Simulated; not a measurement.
# Charge states of P_C in C

P on a C site (P_C) in C (Fd3̄m), in a supercell of 128 atoms. The energies are PBEsol results of an electronic-structure code. Formation energies are given with chemical potentials of the pure elements. Each straight piece belongs to one charge state, whose charge is the slope; dots mark the transition levels.

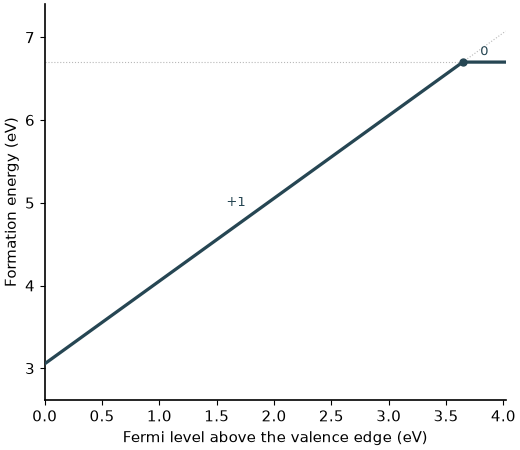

## Read from the plot

1. Which charge state is the lowest with the Fermi level 3.2 eV above the valence edge, and what does the defect cost there?
2. Where is the level ε(+1/0)?
3. Does it act as a donor or an acceptor when the Fermi level is in the middle of the gap?

## Answers

1. +1, at 6.25 eV.
2. 3.65 eV above the valence edge, which is 0.37 eV below the conduction edge.
3. As a donor: it is positively charged.

Charge states from +1 to −1 were run. In charge state −1 carriers would sit in a band of the host, so it is left out. The corrections for finite cell size reach 0.52 eV. The gap of 4.02 eV is that of PBEsol, which is as a rule too small; with a hybrid functional levels can move by an eV or more too. P is taken from the pure element. If one of its compounds is more stable under these conditions, the defect costs more, by the same amount in every charge state.

Unless a measurement is named, the values are calculated.

Wall times in the study that this comes from, which may hold more runs than are used here, all on 4 threads of Arm Neoverse V2, shared host:

| run | level | formula | atoms | charge | k-mesh | cutoff | runs | wall time |
| --- | --- | --- | --- | --- | --- | --- | --- | --- |
| relaxation of atoms | PBEsol | PC127 | 128 | -1 | 1×1×1 | 420 eV | 1 | 2.5 min |
| relaxation of atoms | PBEsol, spin-polarised | PC127 | 128 | 0 | 1×1×1 | 420 eV | 1 | 6.6 min |
| relaxation of atoms | PBEsol | PC127 | 128 | +1 | 1×1×1 | 420 eV | 1 | 66 s |
| relaxation of atoms | PBEsol, spin-polarised | PC127 | 128 | -1 | 1×1×1 | 420 eV | 1 | 5.1 min |
| relaxation of atoms and bands | PBEsol | C | 2 | 0 | 4×4×4 | 420 eV | 1 | 0.4 s |
| SCF, from a saved state | PBEsol | PC127 | 128 | -1 | 2×2×2 | 420 eV | 1 | 1.7 min |
| SCF, from a saved state | PBEsol, spin-polarised | PC127 | 128 | 0 | 2×2×2 | 420 eV | 3 | 3.1 to 3.7 min each |
| SCF and fields at the nuclei, from a saved state | PBEsol, spin-polarised | PC127 | 128 | 0 | 2×2×2 | 420 eV | 1 | 4 min |
| SCF, from a saved state | PBEsol | PC127 | 128 | +1 | 2×2×2 | 420 eV | 1 | 1.7 min |
| SCF and fields at the nuclei, from a saved state | PBEsol, spin-polarised | PC127 | 128 | -1 | 2×2×2 | 420 eV | 1 | 3.8 min |
| SCF and bands | PBEsol | C | 2 | 0 | 8×8×8 | 420 eV | 1 | 0.43 s |
| place-levels (post-processing) | PBEsol | PC127 | 128 | 0 | – | – | 1 | 0.56 s |

Each time is that of one step. Some steps read the files of earlier runs, which need not all be listed here.
